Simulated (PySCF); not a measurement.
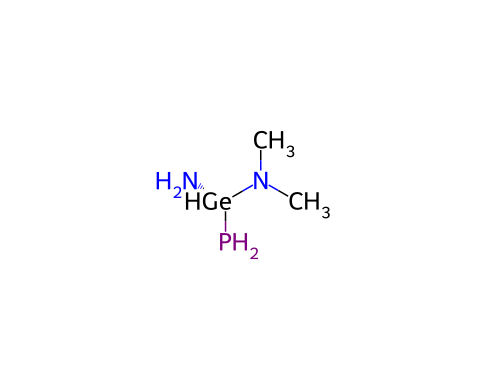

**Give its SMILES.**

C[N](C)[Ge@@H]([NH2])[PH2]

**Give the formula, hydrogens included.**

C2H11GeN2P.

**An optimisation with GFN2-xTB gave a structure of which point group?**

C1.

The parts below concern this one geometry. Atoms keep their numbers from picture to picture. The geometry was computed by an optimisation with GFN2-xTB. No frequency run is at hand to confirm it as a minimum.

Spin–spin coupling

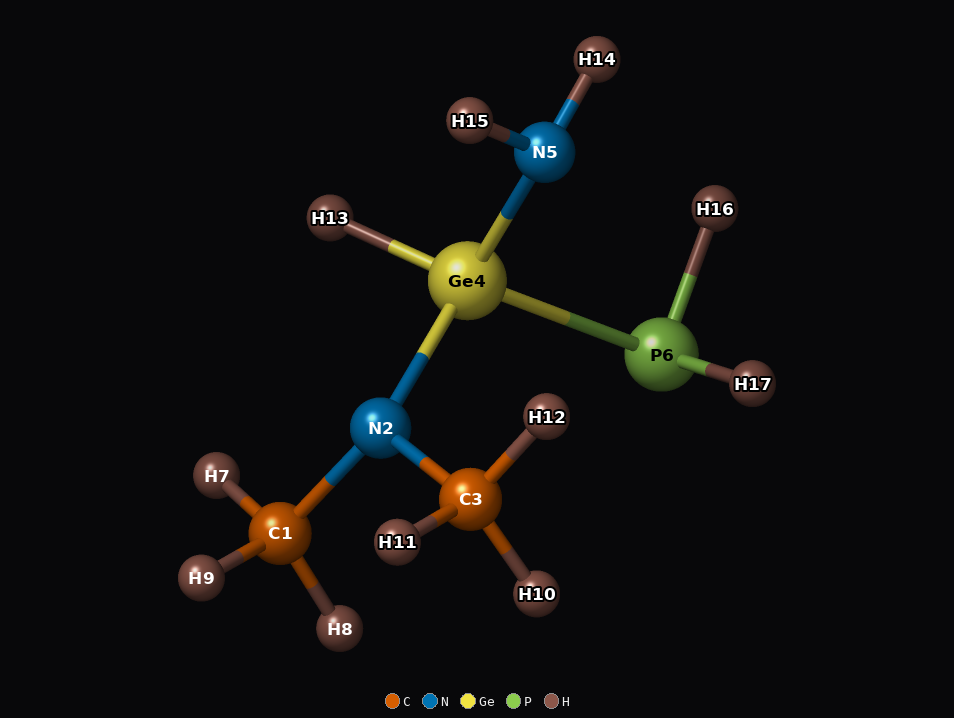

No frequency run is at hand to confirm it as a minimum. Properties computed with B3LYP/pcJ-1 (pcSseg-1 on Ge) indirect spin-spin coupling, non-relativistic, gas phase (PySCF 2.14.0). Isotopes: 13C, 1H, 15N, 31P.

Give the spin–spin coupling constants of these pairs, with the number of bonds between them: N2/C3, N2/H11, N2/H16, C3/N5, N5/H17.

```
   pair  bonds apart  J (Hz)
 N2, C3            1    −5.0
N2, H11            2    −2.5
N2, H16            3    −0.9
 C3, N5            3    −1.0
N5, H17            3    −1.4
```

Dipole moment

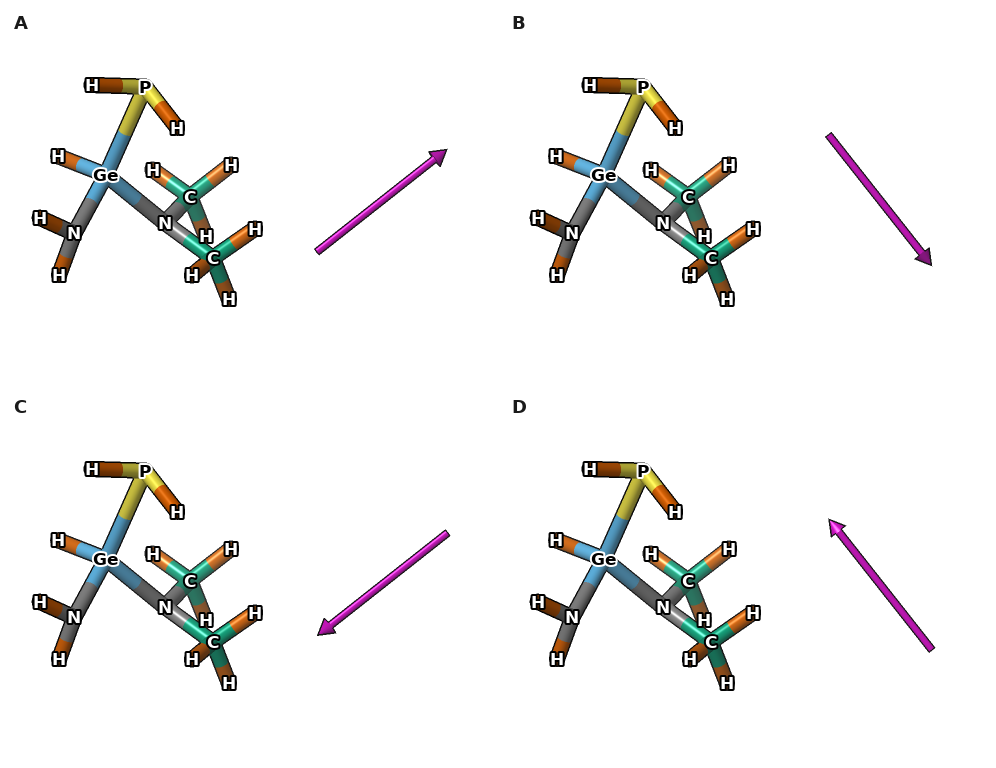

The same molecule four times, each with an arrow. No frequency run is at hand to confirm it as a minimum. Properties computed with B3LYP/pcJ-1 (pcSseg-1 on Ge), gas phase (PySCF 2.14.0).

**Which arrow points along the dipole moment, from the negative to the positive end?**

C. The dipole moment is 1.14 D.

Quadrupole coupling

No frequency run is at hand to confirm it as a minimum. Electric field gradients from the ground-state density, B3LYP/pcJ-1 (pcSseg-1 on Ge) (PySCF 2.14.0), non-relativistic apart from any core potentials.

Give the largest field-gradient component, the quadrupole coupling constant and the asymmetry for 14N at N2 (Q = 20.44 mb), 73Ge at Ge4 (Q = −196 mb), 14N at N5 (Q = 20.44 mb), 2H at H7 (Q = 2.86 mb), 2H at H8 (Q = 2.86 mb), 2H at H9 (Q = 2.86 mb), 2H at H10 (Q = 2.86 mb).

```csv
atom,V_zz (a.u.),e²qQ/h (MHz),η
N2,−1.120,−5.38,0.22
Ge4,−0.467,21.5,0.32
N5,−0.968,−4.65,0.16
H7,0.296,0.199,0.07
H8,0.281,0.189,0.06
H9,0.290,0.195,0.06
H10,0.282,0.189,0.06
```

The geometry is semi-empirical. Around Ge, P such bond lengths and angles can be off by a tenth of an ångström or more and by several degrees, and values that hang on the shape move with them.

Run time: the PySCF run behind this (17 atoms in its input) needed 2.6 min on one thread (processor not recorded).
